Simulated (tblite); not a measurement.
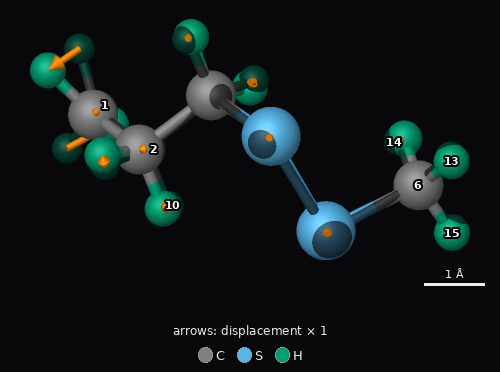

A relaxation of C$_{4}$H$_{9}$S$_{2}$ (multiplicity 2). The starting structure is drawn faded, the final one solid; orange arrows show the displacements, at their true length. The two geometries are superimposed by the best rigid fit.

A ball-and-stick model, seen from a free direction.

Level of theory: GFN2-xTB geometry optimisation, gas phase (tblite 0.8.0). 

Q: Atoms of which element are displaced furthest, and by how much?

A: Hydrogen: up to 0.87 Å, against 0.13 Å for carbon.

Q: What happened in the run?

A: An H atom moves most after the best rigid fit: 0.87 Å. By element the largest moves are H 0.87 Å, C 0.13 Å, S 0.12 Å. Among the contacts that change: S–S 2.065 → 2.027 Å, C–S 1.814 → 1.831 Å, C–H 1.089 → 1.073 Å, C–H 1.102 → 1.089 Å. Among the angles between lasting bonds that change: C–C–H 108.0° → 111.1°, H–C–H 106.1° → 109.0°, H–C–H 106.5° → 109.4°. The energy falls by 2.11 kcal/mol in 93 geometry steps.

Run time: the GFN2-xTB geometry optimisation behind this (15 atoms in its input) took 0.53 s (wall time) on one thread of Arm Neoverse V1, with a peak memory of 0.18 GiB. The host was shared with other jobs.
